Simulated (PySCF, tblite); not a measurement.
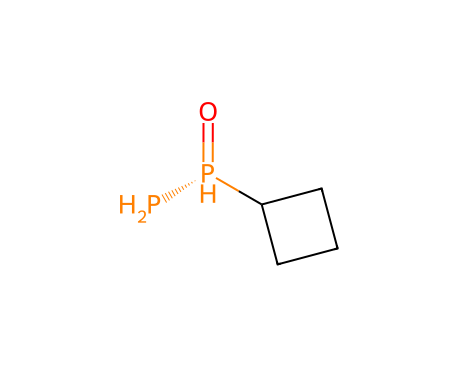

2D structure.

Question: Write the SMILES.

Answer: O=[P@@H](P)C1CCC1

Question: What is the molecular formula?

Answer: C4H10OP2.

Question: An optimisation with GFN2-xTB gave a structure of which point group?

Answer: C1.

The parts below concern this one geometry. Atoms keep their numbers from picture to picture. The geometry was computed by an optimisation with GFN2-xTB. A GFN2-xTB frequency run at this geometry shows a minimum.

## Quadrupole coupling

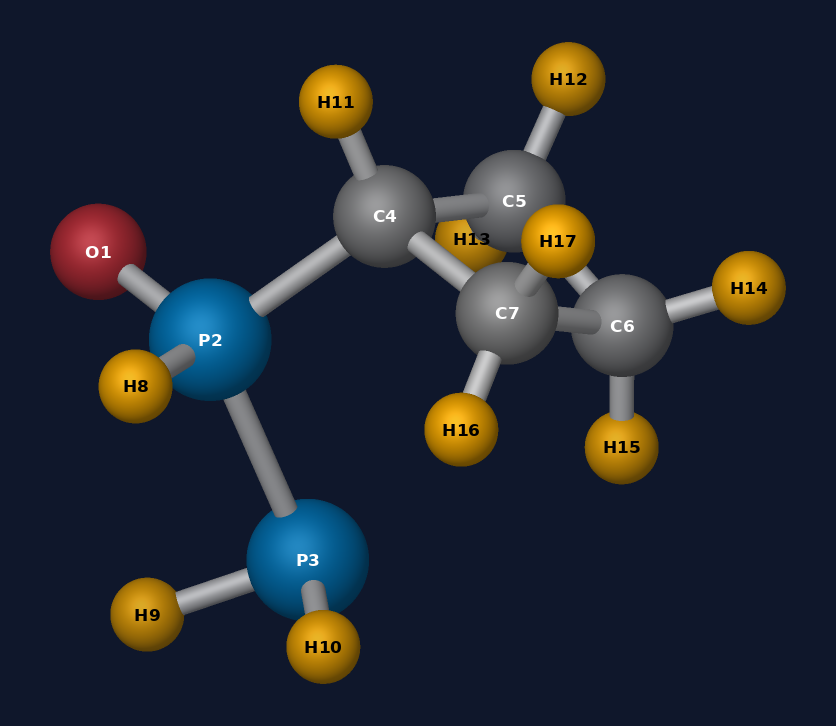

A GFN2-xTB frequency run at this geometry shows a minimum. Electric field gradients from the ground-state density, PBE0/pcSseg-1 (PySCF 2.14.0), non-relativistic apart from any core potentials.

Give the largest field-gradient component, the quadrupole coupling constant and the asymmetry for 17O at O1 (Q = −25.6 mb), 2H at H8 (Q = 2.86 mb), 2H at H9 (Q = 2.86 mb).

```
atom  V_zz (a.u.)  e²qQ/h (MHz)     η
  O1        0.868         −5.22  0.06
  H8        0.176         0.118  0.00
  H9        0.201         0.135  0.06
```

## Ring current

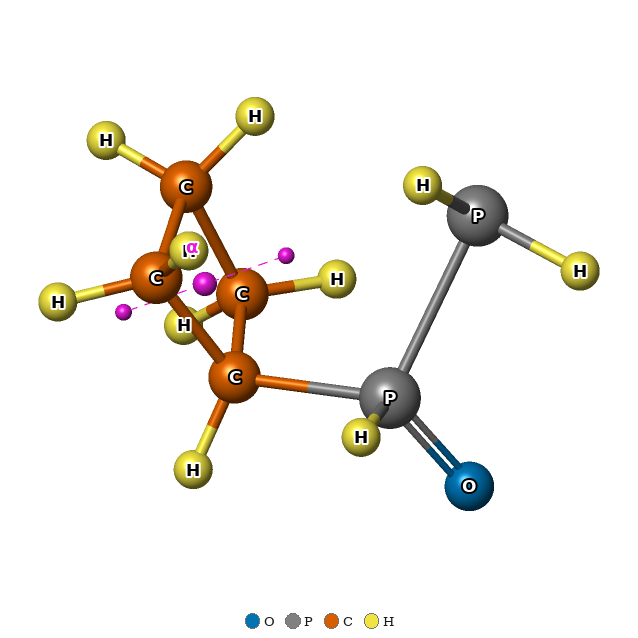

The small points mark where nucleus-independent chemical shifts (NICS) were computed: at the centre of each lettered ring and 1 Å above and below it. A GFN2-xTB frequency run at this geometry shows a minimum. Level of theory: GIAO PBE0/pcSseg-1 NMR shielding, non-relativistic, gas phase (PySCF 2.14.0).

Give NICS(0), NICS(1) and the out-of-plane component NICS(1)zz for each ring (means of the two sides).

| ring | members | NICS(0) | NICS(1) | NICS(1)zz |
| --- | --- | --- | --- | --- |
| α | C4 | 0.4 | −0.8 | 0.5 |

Values in ppm.

## NMR shielding

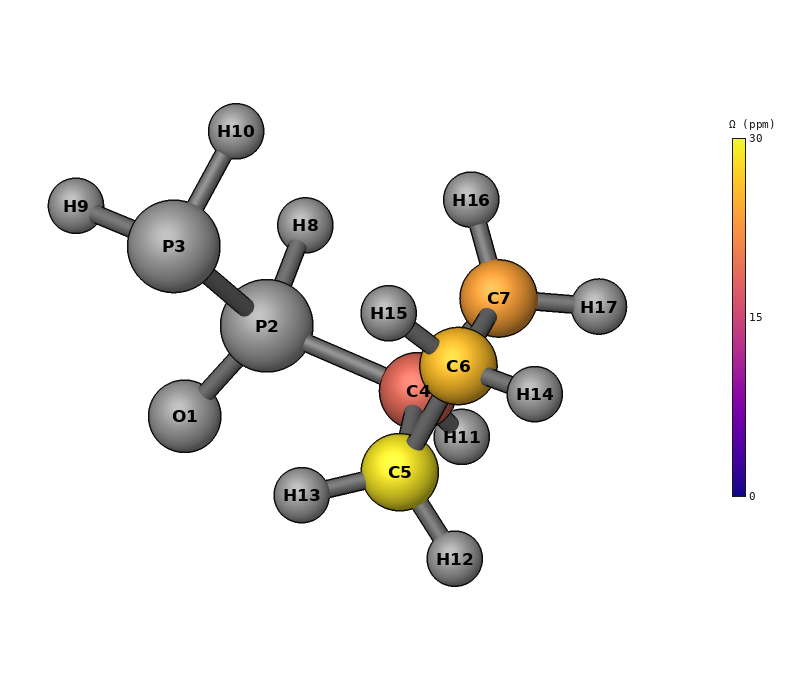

The C atoms are coloured by the span of their shielding tensor. A GFN2-xTB frequency run at this geometry shows a minimum. Properties computed with GIAO PBE0/pcSseg-1 NMR shielding, non-relativistic, gas phase (PySCF 2.14.0). Principal shieldings σ11 ≤ σ22 ≤ σ33, span Ω = σ33 − σ11, skew κ = 3(σiso − σ22)/Ω.

Question: Which C atom has the most anisotropic shielding?

Answer: C5, with a span of 29 ppm.

Give the shielding tensors of the C atoms.

```
atom    σ11    σ22    σ33   σiso     Ω      κ
  C4  140.2  151.7  159.0  150.3  18.8  −0.22
  C5  155.6  158.8  184.4  166.3  28.8   0.78
  C6  154.0  166.2  179.8  166.7  25.9   0.05
  C7  159.1  163.7  182.7  168.5  23.6   0.62
```

Shieldings and span in ppm.

## Charges

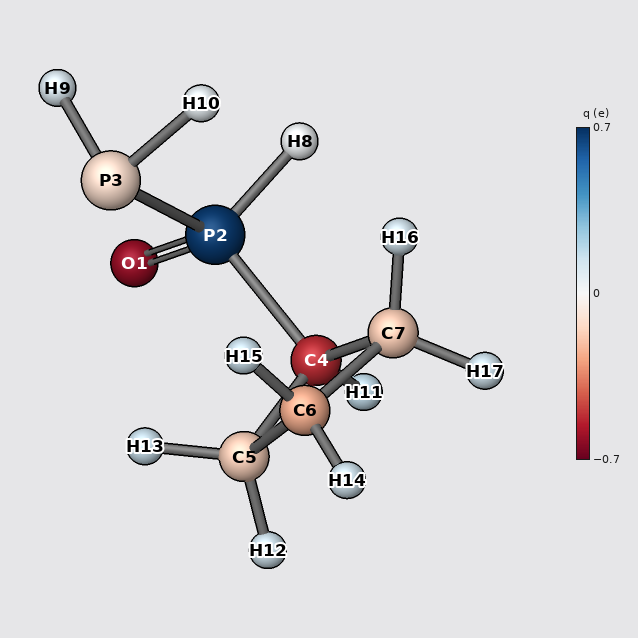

Atoms are coloured by their Mulliken charges. A GFN2-xTB frequency run at this geometry shows a minimum. Level of theory: PBE0/pcSseg-1, gas phase (PySCF 2.14.0).

Give the Mulliken charges atom by atom.

| atom | value (e) |
| --- | --- |
| O1 | −0.61 |
| P2 | 0.67 |
| P3 | −0.12 |
| C4 | −0.52 |
| C5 | −0.16 |
| C6 | −0.25 |
| C7 | −0.17 |
| H8 | 0.03 |
| H9 | 0.10 |
| H10 | 0.05 |
| H11 | 0.16 |
| H12 | 0.13 |
| H13 | 0.15 |
| H14 | 0.13 |
| H15 | 0.15 |
| H16 | 0.12 |
| H17 | 0.13 |

Mulliken values depend strongly on the basis set and can even reverse the polarity of a bond. The geometry is semi-empirical. Around P such bond lengths and angles can be off by a tenth of an ångström or more and by several degrees, and values that hang on the shape move with them.

Wall-clock with 17 atoms in the input: PBE0/pcSseg-1 NMR shielding in PySCF, 26 s, on one thread of Arm Neoverse V1. The hosts were shared with other jobs, which can slow a run.
